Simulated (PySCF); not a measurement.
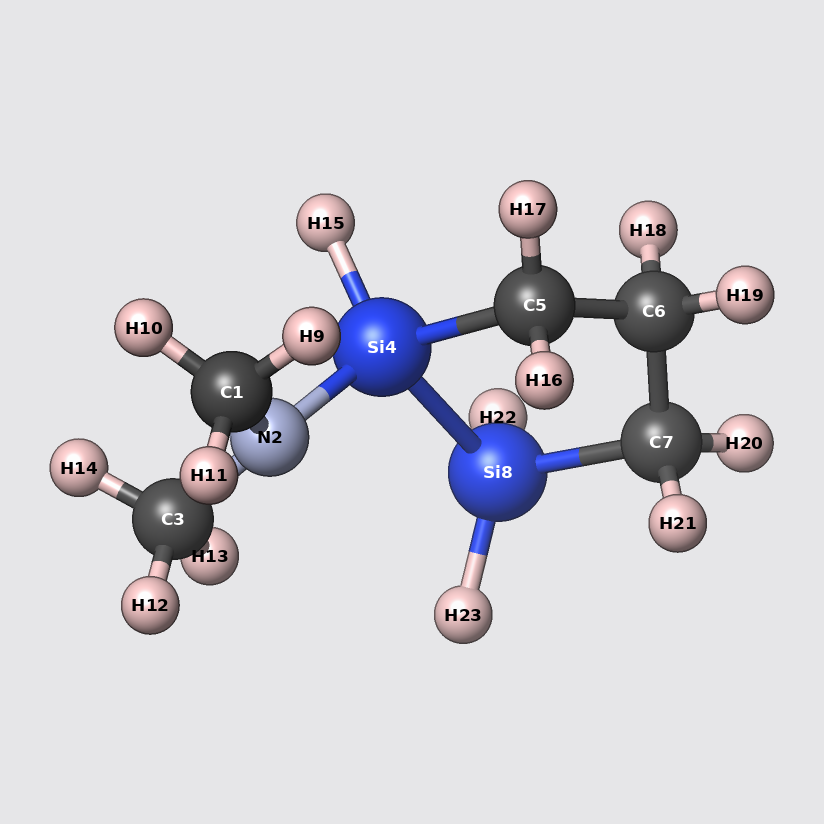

Computed geometry: PBE0-D3(BJ)/def2-SVP optimisation. No frequency run is at hand to confirm it as a minimum. Properties computed with delta-SCF UKS SCAN, pcX-2 on the ionised atom, pcseg-1 elsewhere, spin-free X2C (PySCF 2.14.0).

Give the core-electron binding energies (to vacuum; p and d levels without spin–orbit splitting) of C1 1s, N2 1s, Si4 1s, Si4 2p, C5 1s, C6 1s, C7 1s, Si8 1s, Si8 2p.

```
atom  level  binding energy (eV)
  C1     1s                291.3
  N2     1s                404.0
 Si4     1s               1845.7
 Si4     2p                106.1
  C5     1s                289.7
  C6     1s                290.5
  C7     1s                289.8
 Si8     1s               1845.5
 Si8     2p                106.0
```

The PySCF run behind this (23 atoms in its input) needed 3.8 min on one thread of Arm Neoverse V1, with a peak memory of 0.86 GiB. The host was shared with other jobs, which can slow a run.
